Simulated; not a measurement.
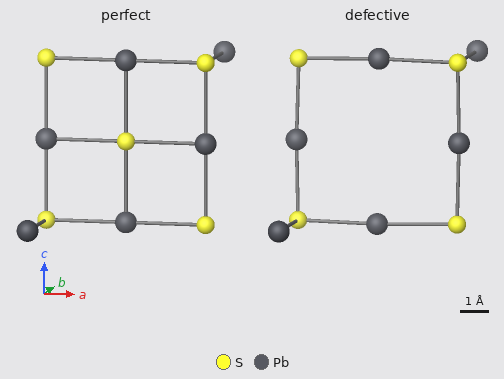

Left: perfect PbS. Right: the same region with one point defect, after relaxing the atoms in a supercell of 64 sites. A ball-and-stick model of the atoms within 5.4 Å of one point, in a slice 4.2 Å thick across the line of sight, seen slightly off an axis.

All numbers below come from an electronic-structure code, DFT, PBEsol, PAW, plane waves. Set-up: plane-wave cutoff 420 eV; k-point mesh 1 × 1 × 1; mesh shifted by (0.25, 0.25, 0.25); collinear spin. Fermi-Dirac smearing of 0.01 eV. A uniform background neutralises the charged cell. The axes drawn are those of the host's conventional cell.

Question: What kind of defect was made?

Answer: A sulfur atom is taken out (a vacancy).

The charge state of the cell is +1.

Question: What does the relaxation do around it?

Answer: Around the empty S site the host had 6 Pb at 2.95 Å; after relaxation the nearest atoms are 6 Pb at 3.00 to 3.02 Å. Of the host's atoms, a lead atom moves furthest from its site, by 0.07 Å. The cell's net moment is 1.00 μB.

Limits of the set-up: the cell is charged, on a uniform background, and energies carry no finite-size correction.

The run behind this (63 atoms in its input, 2 SCF iterations) took 7.9 s of wall time on one NVIDIA H100 GPU, with 4 threads of AMD EPYC 7R13. The machine was shared, so the time is rough. The program was a development build.
